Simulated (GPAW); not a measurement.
## Property calculation, with input and output: CH₄AlFSi

- system: CH₄AlFSi
- method: PBE/real-space grid, RKS, scalar-relativistic datasets (GPAW 26.7.0)

The geometry comes from this level: GFN2-xTB.

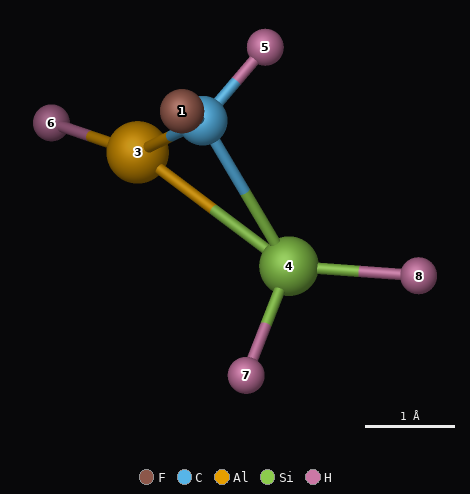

Figure 1. The structure as given in the input (ball-and-stick view, seen at a tilt; atoms are numbered from 1 in the order of the input). Sticks mark near contacts. Bond lengths as drawn: Al–C 2.02 Å, Al–H 1.60 Å, Al–Si 2.40 Å, C–F 1.39 Å, C–H 1.12 Å, C–Si 2.06 Å and H–Si 1.48 Å.

Input file (calc.py):
```python
import numpy as np
from ase.io import read
from ase.units import Debye
from gpaw import GPAW

atoms = read('molecule.xyz')
atoms.center(vacuum=4.5)

calculator = GPAW(mode='fd', h=0.2, xc='PBE', maxiter=100, txt='-')
atoms.calc = calculator

energy = atoms.get_potential_energy()
print(f'Energy                  {energy:.5f} eV')
forces = atoms.get_forces()
print('Forces (eV/Ang)')
for symbol, f in zip(atoms.symbols, forces):
    print(f'{symbol:2} {f[0]:9.4f} {f[1]:9.4f} {f[2]:9.4f}')
dipole = atoms.get_dipole_moment() / Debye
print(f'Dipole = {np.linalg.norm(dipole):.3f} D')
homo, lumo = calculator.get_homo_lumo()
print(f'HOMO = {homo:.3f} eV')
print(f'LUMO                    {lumo:.3f} eV')
print(f'Gap = {lumo - homo:.3f} eV')
```

File molecule.xyz:
```
8

F     -0.755970     0.864350    -1.909310
C     -0.585520     0.581340    -0.562910
Al     0.351670     1.001850     1.175770
Si     0.446040    -1.103560     0.021130
H     -1.615920     0.379090    -0.185220
H      0.727020     1.989240     2.383270
H      1.651720    -1.288890    -0.815170
H     -0.219050    -2.423410    -0.107570
```

Run on 1 thread of Arm Neoverse V2, 24 GiB of memory available, shared host.

Command:
```bash
python calc.py > calc.log
```

The program's output:
```
__  _  _
 | _ |_)|_||  |
 |__||  | ||/\| - 26.7.0

units:  Angstrom and eV
cores:  1
OpenMP: False

Versions:
  Python: 3.12.14
  ASE:    3.29.0
  Numpy:  2.5.5
  Scipy:  1.18.1
  Libxc:  7.0.0

        _gpaw.cpython-312-aarch64-linux-gnu.so

Input parameters:
  mode=FD(),
  h=0.2,
  maxiter=100,
  xc=XC(name='PBE')

Diagonalizing LCAO Hamiltonian
Converting LCAO to fd mode
         .-----------------------------.
        /|                             |
       / |                             |
      /  |                             |
     /   |                             |
    /    |                             |
   /     |                             |
  /      |                             |
 *       |             H               |
 |       |                             |
 |       |            Al               |
 |       |                             |
 |       |      H  C                   |
 |       |           Si                |
 |       |        HF   H               |
 |       |                             |
 |       .-----------------------------.
 |      /                             /
 |     /                             /
 |    /                             /
 |   /                             /
 |  /                             /
 | /                             /
 |/                             /
 *-----------------------------*

Atoms  # Å, Bohr magnetons
|   | symbol |        x |        y |        z |    initial magnetic moments |
|---|--------|----------|----------|----------|-----------------------------|
| 0 |      F | 5.359950 | 7.787760 | 4.500000 | ( 0.0000,  0.0000,  0.0000) |
| 1 |      C | 5.530400 | 7.504750 | 5.846400 | ( 0.0000,  0.0000,  0.0000) |
| 2 |     Al | 6.467590 | 7.925260 | 7.585080 | ( 0.0000,  0.0000,  0.0000) |
| 3 |     Si | 6.561960 | 5.819850 | 6.430440 | ( 0.0000,  0.0000,  0.0000) |
| 4 |      H | 4.500000 | 7.302500 | 6.224090 | ( 0.0000,  0.0000,  0.0000) |
| 5 |      H | 6.842940 | 8.912650 | 8.792580 | ( 0.0000,  0.0000,  0.0000) |
| 6 |      H | 7.767640 | 5.634520 | 5.594140 | ( 0.0000,  0.0000,  0.0000) |
| 7 |      H | 5.896870 | 4.500000 | 6.301740 | ( 0.0000,  0.0000,  0.0000) |

Unit cell  # Å
| periodic |         x |         y |         z |   lengths |    angles |
|----------|-----------|-----------|-----------|-----------|-----------|
|       no | 12.267640 |  0.000000 |  0.000000 | 12.267640 | 90.000000 |
|       no |  0.000000 | 13.412650 |  0.000000 | 13.412650 | 90.000000 |
|       no |  0.000000 |  0.000000 | 13.292580 | 13.292580 | 90.000000 |

Number of symmetries: 1
Symmetry operations  # r_c * U_cc + t_c -> r_c
|   | kind |            matrix            |
|---|------|------------------------------|
| 0 |  E   |  1, 0, 0,  0, 1, 0,  0, 0, 1 |

BZ-sampling:
  Number of BZ points: 1
  Number of IBZ points: 1

  Monkhorst-Pack size: [1, 1, 1]
  Monkhorst-Pack shift: [0, 0, 0]

K-points  # in reciprocal-cell coordinates
|   |                                coordinates |     weight |
|---|--------------------------------------------|------------|
| 0 | (  0.00000000,   0.00000000,   0.00000000) | 1.00000000 |

Uniform wave function grid shape: (np.int64(59), np.int64(67), np.int64(67))
Spin-components: 1 (collinear spins)
Bands:           18
Projectors:      32
Spin-degeneracy: 2
Datatype:        float64

  Storage: CPU
  Wave functions: 38_138_544 bytes (38_138_544 per core)

Parallelization:
  kpt:    1
  domain: 1
  band:   1

Density:
  Valence electrons: 22.0
  Components: 1
  Grid points: [60 68 68]
  Charge: 0.0  # |e|

Potential:
  Grid points: [60 68 68]

species:
  F:
    name:    Fluorine
    Z:       9.0
    valence: 7
    core:    2
    charge:  0.0  # [|e|]
    file:    F.PBE.gz
    compensation charges:
      type: gauss
      rc: 0.20  # [Å]
      lmax: 2
    cutoffs:
      filter: 1.14  # [Å]
      core: 0.74  # [Å]
    projectors
    | kind |    occ | energy [eV] | rcut [Å] |
    |------|--------|-------------|----------|
    |   2s |  2.000 |     -29.898 |    0.635 |
    |   2p |  5.000 |     -11.110 |    0.635 |
    |    s |        |      -2.687 |    0.635 |
    |    p |        |      16.102 |    0.635 |
    |    d |        |       0.000 |    0.635 |

    Using partial waves for F as LCAO basis

  C:
    name:    Carbon
    Z:       6.0
    valence: 4
    core:    2
    charge:  0.0  # [|e|]
    file:    C.PBE.gz
    compensation charges:
      type: gauss
      rc: 0.20  # [Å]
      lmax: 2
    cutoffs:
      filter: 1.14  # [Å]
      core: 1.14  # [Å]
    projectors
    | kind |    occ | energy [eV] | rcut [Å] |
    |------|--------|-------------|----------|
    |   2s |  2.000 |     -13.751 |    0.635 |
    |   2p |  2.000 |      -5.284 |    0.635 |
    |    s |        |      13.461 |    0.635 |
    |    p |        |      21.927 |    0.635 |
    |    d |        |       0.000 |    0.635 |

    Using partial waves for C as LCAO basis

  Al:
    name:    Aluminium
    Z:       13.0
    valence: 3
    core:    10
    charge:  0.0  # [|e|]
    file:    Al.PBE.gz
    compensation charges:
      type: gauss
      rc: 0.34  # [Å]
      lmax: 2
    cutoffs:
      filter: 1.91  # [Å]
      core: 2.36  # [Å]
    projectors
    | kind |    occ | energy [eV] | rcut [Å] |
    |------|--------|-------------|----------|
    |   3s |  2.000 |      -7.753 |    1.085 |
    |   3p |  1.000 |      -2.712 |    1.085 |
    |    s |        |      19.459 |    1.085 |
    |    p |        |      24.499 |    1.085 |
    |    d |        |       0.000 |    1.085 |

    Using partial waves for Al as LCAO basis

  Si:
    name:    Silicon
    Z:       14.0
    valence: 4
    core:    10
    charge:  0.0  # [|e|]
    file:    Si.PBE.gz
    compensation charges:
      type: gauss
      rc: 0.33  # [Å]
      lmax: 2
    cutoffs:
      filter: 1.86  # [Å]
      core: 2.06  # [Å]
    projectors
    | kind |    occ | energy [eV] | rcut [Å] |
    |------|--------|-------------|----------|
    |   3s |  2.000 |     -10.812 |    1.058 |
    |   3p |  2.000 |      -4.081 |    1.058 |
    |    s |        |      16.399 |    1.058 |
    |    p |        |      23.130 |    1.058 |
    |    d |        |       0.000 |    1.058 |

    Using partial waves for Si as LCAO basis

  H:
    name:    Hydrogen
    Z:       1.0
    valence: 1
    core:    0
    charge:  0.0  # [|e|]
    file:    H.PBE.gz
    compensation charges:
      type: gauss
      rc: 0.15  # [Å]
      lmax: 2
    cutoffs:
      filter: 0.85  # [Å]
      core: 0.53  # [Å]
    projectors
    | kind |    occ | energy [eV] | rcut [Å] |
    |------|--------|-------------|----------|
    |   1s |  1.000 |      -6.494 |    0.476 |
    |    s |        |      20.717 |    0.476 |
    |    p |        |       0.000 |    0.476 |

    Using partial waves for H as LCAO basis

Reference energy: -18281.437065  # eV

eigensolver:
  PPCG
  Converge bands: occupied
  niter=2

density mixing:
  MSR1-Mixer
  Pratt-step length: 0.05
  Maximum mixing coefficient: 0.75
  Old densities: 10
  SVD Regularization: 0.005
  Good broyden scale: 1.0
  Trust region scale: 1.0
  Backstep threshold: 4.0
  History deletion threshold: 6.0
  Fourier metric: weight=20.0, sigma=0.015

occupation numbers:
  # Zero width

FastPoissonSolver using
    Stencil: 6*3+1=19 point O(h^6) finite-difference Laplacian
    FFT axes: []
    FST axes: [np.int64(0), np.int64(1), np.int64(2)]

xc functional:
  name: PBE with 2 nearest neighbor stencil
interpolation: tri-quintic # 5. degree polynomial

Initialization done in: 1.880 s

convergence criteria:
- Maximum [total energy] change in last 3 cyles: 0.0005 eV / valence electron
- Maximum integral of absolute [dens]ity change: 0.0001 electrons / valence electron
- Maximum integral of absolute [eigenst]ate change: 4e-08 eV^2 / valence electron
maximum number of iterations: 100

SCF iterations
|iter     |     time |      energy | eigst |  dens |
|---------|----------|-------------|-------|-------|
|iter:   1| 00:00:03 |  -35.457256 | +1.02 |       |
|iter:   2| 00:00:04 |  -35.019043 | -0.15 | -0.65 |
|iter:   3| 00:00:06 |  -32.606756 | +0.20 | -0.68 |
|iter:   4| 00:00:07 |  -32.595779 | -0.40 | -1.36 |
|iter:   5| 00:00:08 |  -32.586438 | -1.35 | -1.70 |
|iter:   6| 00:00:10 |  -32.588313c| -2.19 | -2.02 |
|iter:   7| 00:00:11 |  -32.588645c| -3.15 | -2.54 |
|iter:   8| 00:00:13 |  -32.588674c| -4.04 | -3.09 |
|iter:   9| 00:00:14 |  -32.588677c| -4.76 | -3.64 |
|iter:  10| 00:00:16 |  -32.588677c| -5.48 | -4.15c|
|iter:  11| 00:00:17 |  -32.588677c| -6.16 | -4.55c|
|iter:  12| 00:00:19 |  -32.588677c| -6.83 | -5.09c|
|iter:  13| 00:00:20 |  -32.588677c| -7.46c| -5.43c|

Converged in 13 steps
SCF loop duration: 18.029 s (1.387 s/step)
Energy contributions relative to reference atoms: (reference = -18281.437065)

Energy contributions:
  Kinetic:          33.347035
  Coulomb:         -34.722792
  Zero:              0.433295
  External:          0.000000
  Xc:              -31.646215
  Entropy:           0.000000
  Spinorbit:         0.000000
  ----------------------------
  Free energy:     -32.588677
  Extrapolated:    -32.588677

dipole moment: (0.055444, 0.109898, 0.462784)  # |e|*Ang

Fermi level: -4.329
Eigenvalues  # (at kpt = [0.000, 0.000, 0.000])
| band index |      eig [eV] | occ [0-2] |
|------------|---------------|-----------|
|          0 |       -29.685 |     2.000 |
|        ... |               |           |
|          3 |       -11.898 |     2.000 |
|          4 |       -10.879 |     2.000 |
|          5 |       -10.210 |     2.000 |
|          6 |        -9.415 |     2.000 |
|          7 |        -8.408 |     2.000 |
|          8 |        -7.712 |     2.000 |
|          9 |        -5.914 |     2.000 |
|         10 |        -5.637 |     2.000 |
|         11 |        -3.022 |     0.000 |
|         12 |        -1.876 |     0.000 |
|         13 |        -1.144 |     0.000 |
|         14 |        -0.399 |     0.000 |
|         15 |        -0.166 |     0.000 |
|         16 |         0.107 |     0.000 |
|         17 |         0.288 |     0.000 |

Gap: 2.615 eV
Transition (v -> c):
  (s=0, k=0, n=10, [0.00, 0.00, 0.00]) -> (s=0, k=0, n=11, [0.00, 0.00, 0.00])
No difference between direct/indirect transitions
vacuum-level: 0.000  # V
Energy                  -32.58868 eV

Forces  # eV/Ang
|        x |        y |        z |
|----------|----------|----------|
|  0.58545 |  0.65218 | -0.14730 |  # F    0
|  0.53210 | -1.49368 |  0.53551 |  # C    1
| -0.17019 | -0.14458 | -0.47706 |  # Al   2
| -0.80684 |  1.03593 | -0.27515 |  # Si   3
|  0.05427 | -0.04513 |  0.37895 |  # H    4
| -0.02156 |  0.08475 | -0.11571 |  # H    5
|  0.47935 |  0.23542 | -0.10971 |  # H    6
| -0.34079 | -0.24757 |  0.20861 |  # H    7

Force computation time: 0.072  # s
Forces (eV/Ang)
F     0.5854    0.6522   -0.1473
C     0.5321   -1.4937    0.5355
Al   -0.1702   -0.1446   -0.4771
Si   -0.8068    1.0359   -0.2751
H     0.0543   -0.0451    0.3789
H    -0.0216    0.0847   -0.1157
H     0.4794    0.2354   -0.1097
H    -0.3408   -0.2476    0.2086
Dipole = 2.300 D
HOMO = -5.637 eV
LUMO                    -3.022 eV
Gap = 2.615 eV
```

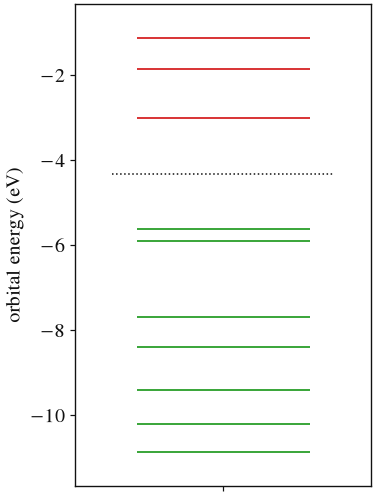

Figure 2. Orbital energies near the frontier; the dotted line parts filled from empty levels, and levels within 0.02 eV of each other stand side by side. Highest filled −5.64 eV, lowest empty −3.02 eV, 2.62 eV apart.

Results in brief:

- outcome: converged
- energy relative to the program's reference atoms: −32.5887 eV
- largest force: 1.674 eV/Å
- HOMO: −5.64 eV
- LUMO: −3.02 eV
- dipole moment: 2.30 D
- wall time: 21 s
- peak memory: 0.78 GiB
